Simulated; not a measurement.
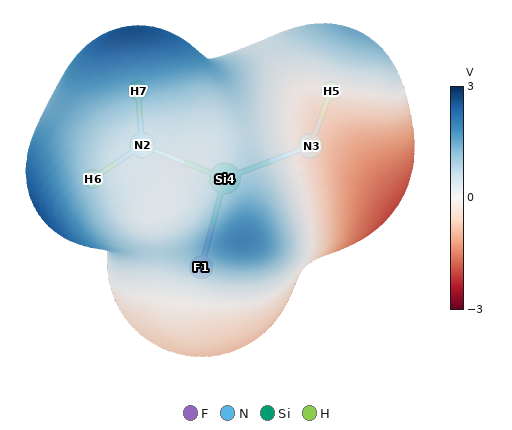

FH3N2Si. The molecular electrostatic potential painted on the density surface at 0.002 e/bohr³, seen at a tilt; red is negative and blue positive.

Geometry: PBE0-D3(BJ)/def2-SVP.

Computed with an electronic-structure code, isolated molecule in a Gaussian basis; Kohn-Sham density functional theory, functional PBE0.

```yaml
atoms:
  - { symbol: F, position_ang: [1.2264, -0.9389, -1.9634] }
  - { symbol: N, position_ang: [-0.9023, -0.5212, -0.5515] }
  - { symbol: N, position_ang: [1.8340, 0.5274, 0.2803] }
  - { symbol: Si, position_ang: [0.7569, -0.2188, -0.6037] }
  - { symbol: H, position_ang: [1.6357, 1.0084, 1.1498] }
  - { symbol: H, position_ang: [-1.3878, -1.0478, -1.2677] }
  - { symbol: H, position_ang: [-1.5001, -0.1938, 0.1959] }
```

Question: Where is the surface potential most negative and most positive?

Answer: The most negative region (about −2.2 V, or −51 kcal/mol for a unit charge) lies over N3, the most positive (about +2.6 V, or +60 kcal/mol for a unit charge) over H6 and H7. N3 is a likely acceptor of a hydrogen bond.

Question: How polar is the molecule by this calculation?

Answer: Its dipole moment is 4.42 D.

Time and hardware: the run behind this (7 atoms in its input) took 6.9 s of wall time on one thread of Intel Xeon Platinum 8259CL (Skylake/Cascade Lake). Command: `dft run input.yaml --threads 1 --pin off --max-ram 2610MiB --events-out events.jsonl --progress --plain --runs-dir runs`. The host was shared, and the program was a development build.
